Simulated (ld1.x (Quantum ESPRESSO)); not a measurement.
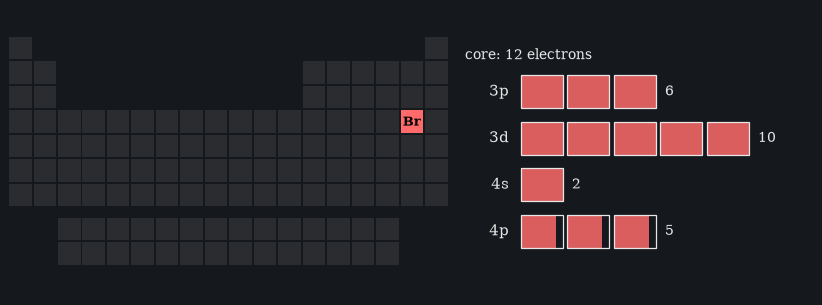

Left, the place of bromine in the periodic table; right, the valence shells of the reference configuration: a box for each of the 2l + 1 orbitals, shaded by the share of the shell that is filled, with the electron count at the right.

# Pseudopotential generation for Br (part 1 of 2)

- system: bromine (Br, Z = 35), core [Ne] 3s2, reference valence 3p6 3d10 4s2 4p5, valence charge 23.
- method: PAW potential, PBE, scalar-relativistic, made with ld1.x (Quantum ESPRESSO) 7.5

Input file:
```
 &input
   title='Br', zed=35., rel=1, dft='PBE', iswitch=3,
   config='[Ar] 3d10 4s2 4p5',
   nld=3, rlderiv=1.60, eminld=-15.0, emaxld=5.0, deld=0.04
 /
 &inputp
   pseudotype=3, lpaw=.true., tm=.true., lloc=-2, rcloc=0.90,
   nlcc=.true., rcore=0.35,
   which_augfun='PSQ', rmatch_augfun_nc=.true.,
   file_pseudopw='Br.UPF', file_wfcaegen='ae.wfc', file_wfcncgen='nc.wfc', file_beta='beta', file_chi='chi', file_wfcusgen='us.wfc'
 /
6
4S  1  0   2.00   0.00  1.40  1.45  0.0
4S  1  0   0.00   0.55  1.40  1.45  0.0
3P  2  1   6.00   0.00  0.85  0.90  0.0
4P  3  1   5.00   0.00  0.85  0.90  0.0
3D  3  2  10.00   0.00  0.55  0.60  0.0
3D  3  2   0.00  -3.60  0.55  0.60  0.0
 &test
   configts(1)='3p6 3d10 4s2 4p5'
 /
```

Input of the test run:
```
 &input
   title='Br', zed=35., rel=1, dft='PBE', iswitch=2,
   config='[Ar] 3d10 4s2 4p5'
 /
 &test
   file_pseudo='Br.UPF', nconf=8,
   configts(1)='3p6 3d10 4s2 4p5',
   configts(2)='3p6 3d10 4s2 4p4',
   configts(3)='3p6 3d10 4s2 4p3',
   configts(4)='3p6 3d10 4s2 4p2',
   configts(5)='3p6 3d10 4s2 4p1',
   configts(6)='3p6 3d9 4s2 4p5',
   configts(7)='3p6 3d9 4s2 4p6',
   configts(8)='3p6 3d10 4s2 4p4.5'
 /
```

Hardware: 1 CPU thread, shared host.

Command:
```bash
ld1.x < Br.in > Br.out
```

Output:
```
     Program LD1 v.7.5
     --------------------------- All-electron run ----------------------------

     Br
     scalar relativistic calculation

     atomic number is 35.00
     dft =PBE   lsd =0 sic =0 latt =0  beta=0.20 tr2=1.0E-14
     Exchange-correlation= PBE
                           (   1   4   3   4   0   0   0)
     mesh =1213 r(mesh) =  98.95369 a.u. xmin = -7.00 dx = 0.01250
     1 Ry =  13.60569312 eV, c = 137.03599908

     n l     nl                  e(Ry)          e(Ha)          e(eV)
     1 0     1S 1( 2.00)      -978.8645      -489.4322    -13318.1300
     2 0     2S 1( 2.00)      -127.3806       -63.6903     -1733.1013
     2 1     2P 1( 6.00)      -112.3470       -56.1735     -1528.5587
     3 0     3S 1( 2.00)       -17.4982        -8.7491      -238.0753
     3 1     3P 1( 6.00)       -12.7514        -6.3757      -173.4923
     3 2     3D 1(10.00)        -4.9037        -2.4519       -66.7184
     4 0     4S 1( 2.00)        -1.4798        -0.7399       -20.1342
     4 1     4P 1( 5.00)        -0.5777        -0.2888        -7.8596

     final scf error:  9.2E-15 reached in  38 iterations

     Etot =   -5212.829535 Ry,   -2606.414768 Ha,  -70924.158959 eV

     Ekin =    5325.613312 Ry,    2662.806656 Ha,   72458.660419 eV
     Encl =  -12569.667307 Ry,   -6284.833654 Ha, -171019.036043 eV
     Eh   =    2215.406330 Ry,    1107.703165 Ha,   30142.138670 eV
     Exc  =    -184.181870 Ry,     -92.090935 Ha,   -2505.922004 eV

     normalization and overlap integrals

     s(1S/1S) =  1.000000  <r> =   0.0427  <r2> =    0.0025  r(max) =   0.0279
     s(2S/2S) =  1.000000  <r> =   0.1895  <r2> =    0.0424  r(max) =   0.1584
     s(2P/2P) =  1.000000  <r> =   0.1654  <r2> =    0.0335  r(max) =   0.1280
     s(3S/3S) =  1.000000  <r> =   0.5514  <r2> =    0.3498  r(max) =   0.4817
     s(3P/3P) =  1.000000  <r> =   0.5641  <r2> =    0.3728  r(max) =   0.4817
     s(3D/3D) =  1.000000  <r> =   0.5904  <r2> =    0.4326  r(max) =   0.4305
     s(4S/4S) =  1.000000  <r> =   1.6749  <r2> =    3.2214  r(max) =   1.4115
     s(4P/4P) =  1.000000  <r> =   2.1055  <r2> =    5.2358  r(max) =   1.6606

     ------------------------ End of All-electron run ------------------------

     --------------------- Generating PAW atomic setup --------------------

      Generating local potential from pseudized AE potential:
      Matching radius rcloc =   0.9000
      Enforcing V''(0)=0 (lloc=-2)

      Local pseudo, rcloc= 0.900 Estimated cut-off energy=    38.27 Ry

      Computing core charge for nlcc:

       r > 0.35 : true rho core
       r < 0.35 : rho core = a sin(br)/r    a=  28.72  b=   6.91

      Integrated core pseudo-charge :   3.47
      Wfc-us  4S rcutus= 1.447  Estimated cut-off energy=    21.37 Ry
      Wfc-us  4S rcutus= 1.447  Estimated cut-off energy=    24.72 Ry
      Wfc-us  3P rcutus= 0.900  Estimated cut-off energy=   104.07 Ry
      Wfc-us  4P rcutus= 0.900  Estimated cut-off energy=   194.54 Ry
      Wfc-us  3D rcutus= 0.603  Estimated cut-off energy=   312.87 Ry
      Wfc-us  3D rcutus= 0.603  Estimated cut-off energy=   317.37 Ry

     Required augmentation: PSQ   radius:    1.450000

     Q pseudized with Bessel functions
     Expected ecutrho=    1377.1263 due to l1=  2   l2=  2

     Estimated PAW energy = -796.301133 Ryd

     The PAW screened D coefficients
     2.86146     2.61892     0.00000     0.00000     0.00000     0.00000
     2.61892     2.40270     0.00000     0.00000     0.00000     0.00000
     0.00000     0.00000   -10.30808    -2.42599     0.00000     0.00000
     0.00000     0.00000    -2.42599    -2.28670     0.00000     0.00000
     0.00000     0.00000     0.00000     0.00000   -17.62760   -11.38850
     0.00000     0.00000     0.00000     0.00000   -11.38850    -7.35946

     The PAW descreened D coefficients (US)
     1.71039     1.10716     0.00000     0.00000     0.00000     0.00000
     1.10716     0.71089     0.00000     0.00000     0.00000     0.00000
     0.00000     0.00000    -5.21667   -12.60392     0.00000     0.00000
     0.00000     0.00000   -12.60392    -4.84010     0.00000     0.00000
     0.00000     0.00000     0.00000     0.00000   -14.07205    -9.01476
     0.00000     0.00000     0.00000     0.00000    -9.01476    -5.77477

     ------------------- End of pseudopotential generation -------------------

     --------------------------- All-electron run ----------------------------

     Br
     scalar relativistic calculation

     atomic number is 35.00
     dft = SLA  PW   PBX  PBC   lsd =0 sic =0 latt =0  beta=0.20 tr2=1.0E-14
     Exchange-correlation=  SLA  PW   PBX  PBC
                           (   1   4   3   4   0   0   0)
     mesh =1213 r(mesh) =  98.95369 a.u. xmin = -7.00 dx = 0.01250
     1 Ry =  13.60569312 eV, c = 137.03599908

     n l     nl                  e(Ry)          e(Ha)          e(eV)
     1 0     1S 1( 2.00)      -978.8645      -489.4322    -13318.1300
     2 0     2S 1( 2.00)      -127.3806       -63.6903     -1733.1013
     2 1     2P 1( 6.00)      -112.3470       -56.1735     -1528.5587
     3 0     3S 1( 2.00)       -17.4982        -8.7491      -238.0753
     3 1     3P 1( 6.00)       -12.7514        -6.3757      -173.4923
     3 2     3D 1(10.00)        -4.9037        -2.4519       -66.7184
     4 0     4S 1( 2.00)        -1.4798        -0.7399       -20.1342
     4 1     4P 1( 5.00)        -0.5777        -0.2888        -7.8596

     final scf error:  9.2E-15 reached in  38 iterations

     Etot =   -5212.829535 Ry,   -2606.414768 Ha,  -70924.158959 eV

     Ekin =    5325.613312 Ry,    2662.806656 Ha,   72458.660419 eV
     Encl =  -12569.667307 Ry,   -6284.833654 Ha, -171019.036043 eV
     Eh   =    2215.406330 Ry,    1107.703165 Ha,   30142.138670 eV
     Exc  =    -184.181870 Ry,     -92.090935 Ha,   -2505.922004 eV

     normalization and overlap integrals

     s(1S/1S) =  1.000000  <r> =   0.0427  <r2> =    0.0025  r(max) =   0.0279
     s(2S/2S) =  1.000000  <r> =   0.1895  <r2> =    0.0424  r(max) =   0.1584
     s(2P/2P) =  1.000000  <r> =   0.1654  <r2> =    0.0335  r(max) =   0.1280
     s(3S/3S) =  1.000000  <r> =   0.5514  <r2> =    0.3498  r(max) =   0.4817
     s(3P/3P) =  1.000000  <r> =   0.5641  <r2> =    0.3728  r(max) =   0.4817
     s(3D/3D) =  1.000000  <r> =   0.5904  <r2> =    0.4326  r(max) =   0.4305
     s(4S/4S) =  1.000000  <r> =   1.6749  <r2> =    3.2214  r(max) =   1.4115
     s(4P/4P) =  1.000000  <r> =   2.1055  <r2> =    5.2358  r(max) =   1.6606

     ------------------------ End of All-electron run ------------------------

     Computing logarithmic derivative in   1.60950
     Computing logarithmic derivative in   1.60950
     Computing the partial wave expansion
     R is outside the sphere for l=    0 j= 0.00
     R is outside the sphere for l=    0 j= 0.00
     R is outside the sphere for l=    1 j= 0.00
     R is outside the sphere for l=    1 j= 0.00
     R is outside the sphere for l=    2 j= 0.00
     R is outside the sphere for l=    2 j= 0.00

     ---------------------- Testing the pseudopotential ----------------------

     Br
     scalar relativistic calculation

     atomic number is 35.00   valence charge is 23.00
     dft = SLA  PW   PBX  PBC   lsd =0 sic =0 latt =0  beta=0.20 tr2=1.0E-14
     mesh =1213 r(mesh) =  98.95369 xmin = -7.00 dx = 0.01250

     n l     nl             e AE (Ry)        e PS (Ry)    De AE-PS (Ry)
     2 1     3P   1( 6.00)      -12.75145      -12.75098       -0.00047
     3 2     3D   1(10.00)       -4.90371       -4.90330       -0.00041
     1 0     4S   1( 2.00)       -1.47984       -1.47983       -0.00001
     3 1     4P   1( 5.00)       -0.57767       -0.57762       -0.00005

     eps = 7.6E-15  iter = 10

     Etot =   -5212.829535 Ry,   -2606.414768 Ha,  -70924.158959 eV
     Etotps =  -796.301330 Ry,    -398.150665 Ha,  -10834.231524 eV

     Ekin =     792.197823 Ry,     396.098911 Ha,   10778.400470 eV
     Encl =   -1964.154279 Ry,    -982.077139 Ha,  -26723.680361 eV
     Ehrt =     559.838355 Ry,     279.919177 Ha,    7616.988850 eV
     Ecxc =    -184.183228 Ry,     -92.091614 Ha,   -2505.940484 eV
     (Ecc =      -8.609834 Ry,      -4.304917 Ha,    -117.142760 eV)

     ---------------------- End of pseudopotential test ----------------------
```

Output of the test run (extracts):
```
     ---------------------- Testing the pseudopotential ----------------------

     Br
     scalar relativistic calculation

     atomic number is 35.00   valence charge is 23.00
     dft =SLA  PW   PBX  PBC   lsd =0 sic =0 latt =0  beta=0.20 tr2=1.0E-14
     mesh =1213 r(mesh) =  98.95369 xmin = -7.00 dx = 0.01250

     n l     nl             e AE (Ry)        e PS (Ry)    De AE-PS (Ry)
     2 1     3P   1( 6.00)      -12.75145      -12.75098       -0.00047
     3 2     3D   1(10.00)       -4.90371       -4.90330       -0.00041
     1 0     4S   1( 2.00)       -1.47984       -1.47983       -0.00001
     3 1     4P   1( 5.00)       -0.57767       -0.57762       -0.00005

     eps = 7.8E-15  iter = 10

     Etot =   -5212.829535 Ry,   -2606.414768 Ha,  -70924.158959 eV
     Etotps =  -796.301330 Ry,    -398.150665 Ha,  -10834.231530 eV

     Ekin =     792.197823 Ry,     396.098911 Ha,   10778.400468 eV
     Encl =   -1964.154279 Ry,    -982.077140 Ha,  -26723.680368 eV
     Ehrt =     559.838355 Ry,     279.919177 Ha,    7616.988854 eV
     Ecxc =    -184.183228 Ry,     -92.091614 Ha,   -2505.940484 eV
     (Ecc =      -8.609834 Ry,      -4.304917 Ha,    -117.142760 eV)

     ---------------------- End of pseudopotential test ----------------------

     ---------------------- Testing the pseudopotential ----------------------

     Br
     scalar relativistic calculation

     atomic number is 35.00   valence charge is 23.00
     dft =SLA  PW   PBX  PBC   lsd =0 sic =0 latt =0  beta=0.20 tr2=1.0E-14
     mesh =1213 r(mesh) =  98.95369 xmin = -7.00 dx = 0.01250

     n l     nl             e AE (Ry)        e PS (Ry)    De AE-PS (Ry)
     2 1     3P   1( 6.00)      -13.57565      -13.57597        0.00033
     3 2     3D   1(10.00)       -5.72681       -5.72720        0.00039
     1 0     4S   1( 2.00)       -2.23398       -2.23397       -0.00001
     3 1     4P   1( 4.00)       -1.28406       -1.28397       -0.00009

     eps = 7.9E-15  iter = 17

     Etot =   -5211.906836 Ry,   -2605.953418 Ha,  -70911.604995 eV
     Etotps =  -795.378532 Ry,    -397.689266 Ha,  -10821.676217 eV
     dEtot_ae =       0.922699 Ry
     dEtot_ps =       0.922799 Ry,   Delta E=      -0.000099 Ry

     Ekin =     791.159911 Ry,     395.579956 Ha,   10764.278962 eV
     Encl =   -1944.785247 Ry,    -972.392623 Ha,  -26460.151255 eV
     Ehrt =     541.767798 Ry,     270.883899 Ha,    7371.126407 eV
     Ecxc =    -183.520994 Ry,     -91.760497 Ha,   -2496.930332 eV
     (Ecc =      -8.609834 Ry,      -4.304917 Ha,    -117.142760 eV)

     ---------------------- End of pseudopotential test ----------------------

     ---------------------- Testing the pseudopotential ----------------------

     Br
     scalar relativistic calculation

     atomic number is 35.00   valence charge is 23.00
     dft =SLA  PW   PBX  PBC   lsd =0 sic =0 latt =0  beta=0.20 tr2=1.0E-14
     mesh =1213 r(mesh) =  98.95369 xmin = -7.00 dx = 0.01250

     n l     nl             e AE (Ry)        e PS (Ry)    De AE-PS (Ry)
     2 1     3P   1( 6.00)      -14.52376      -14.52532        0.00156
     3 2     3D   1(10.00)       -6.67274       -6.67437        0.00163
     1 0     4S   1( 2.00)       -3.07502       -3.07504        0.00001
     3 1     4P   1( 3.00)       -2.07453       -2.07439       -0.00014

     eps = 2.3E-15  iter = 24

     Etot =   -5210.233974 Ry,   -2605.116987 Ha,  -70888.844544 eV
     Etotps =  -793.705504 Ry,    -396.852752 Ha,  -10798.913518 eV
     dEtot_ae =       2.595562 Ry
     dEtot_ps =       2.595826 Ry,   Delta E=      -0.000264 Ry

     Ekin =     789.273947 Ry,     394.636974 Ha,   10738.619119 eV
     Encl =   -1922.148772 Ry,    -961.074386 Ha,  -26152.166332 eV
     Ehrt =     521.923316 Ry,     260.961658 Ha,    7101.128476 eV
     Ecxc =    -182.753996 Ry,     -91.376998 Ha,   -2486.494781 eV
     (Ecc =      -8.609834 Ry,      -4.304917 Ha,    -117.142760 eV)

     ---------------------- End of pseudopotential test ----------------------

     ---------------------- Testing the pseudopotential ----------------------

     Br
     scalar relativistic calculation

     atomic number is 35.00   valence charge is 23.00
     dft =SLA  PW   PBX  PBC   lsd =0 sic =0 latt =0  beta=0.20 tr2=1.0E-14
     mesh =1213 r(mesh) =  98.95369 xmin = -7.00 dx = 0.01250

     n l     nl             e AE (Ry)        e PS (Ry)    De AE-PS (Ry)
     2 1     3P   1( 6.00)      -15.57613      -15.57933        0.00320
     3 2     3D   1(10.00)       -7.72172       -7.72498        0.00326
     1 0     4S   1( 2.00)       -3.98388       -3.98397        0.00009
     3 1     4P   1( 2.00)       -2.93163       -2.93147       -0.00016

     eps = 7.1E-15  iter = 27

     Etot =   -5207.736308 Ry,   -2603.868154 Ha,  -70854.862071 eV
     Etotps =  -791.207574 Ry,    -395.603787 Ha,  -10764.927450 eV
     dEtot_ae =       5.093227 Ry
     dEtot_ps =       5.093756 Ry,   Delta E=      -0.000529 Ry

     Ekin =     786.470080 Ry,     393.235040 Ha,   10700.470556 eV
     Encl =   -1896.645411 Ry,    -948.322706 Ha,  -25805.175429 eV
     Ehrt =     500.881687 Ry,     250.440844 Ha,    6814.842526 eV
     Ecxc =    -181.913930 Ry,     -90.956965 Ha,   -2475.065104 eV
     (Ecc =      -8.609834 Ry,      -4.304917 Ha,    -117.142760 eV)

     ---------------------- End of pseudopotential test ----------------------

     ---------------------- Testing the pseudopotential ----------------------

     Br
     scalar relativistic calculation

     atomic number is 35.00   valence charge is 23.00
     dft =SLA  PW   PBX  PBC   lsd =0 sic =0 latt =0  beta=0.20 tr2=1.0E-14
     mesh =1213 r(mesh) =  98.95369 xmin = -7.00 dx = 0.01250

     n l     nl             e AE (Ry)        e PS (Ry)    De AE-PS (Ry)
     2 1     3P   1( 6.00)      -16.72036      -16.72555        0.00519  !
     3 2     3D   1(10.00)       -8.86124       -8.86646        0.00522  !
     1 0     4S   1( 2.00)       -4.94764       -4.94788        0.00024
     3 1     4P   1( 1.00)       -3.84312       -3.84299       -0.00013

     eps = 5.0E-15  iter = 23

     Etot =   -5204.353576 Ry,   -2602.176788 Ha,  -70808.837653 eV
     Etotps =  -787.824423 Ry,    -393.912212 Ha,  -10718.897339 eV
     dEtot_ae =       8.475960 Ry
     dEtot_ps =       8.476907 Ry,   Delta E=      -0.000947 Ry

     Ekin =     782.703256 Ry,     391.351628 Ha,   10649.220309 eV
     Encl =   -1868.530450 Ry,    -934.265225 Ha,  -25422.651892 eV
     Ehrt =     479.029935 Ry,     239.514967 Ha,    6517.534291 eV
     Ecxc =    -181.027164 Ry,     -90.513582 Ha,   -2463.000047 eV
     (Ecc =      -8.609834 Ry,      -4.304917 Ha,    -117.142760 eV)

     ---------------------- End of pseudopotential test ----------------------
```

(Continued in part 2.) Outcome of the run: generated.

Timing: the run behind this took 2.5 s of wall time on one thread (processor not recorded).
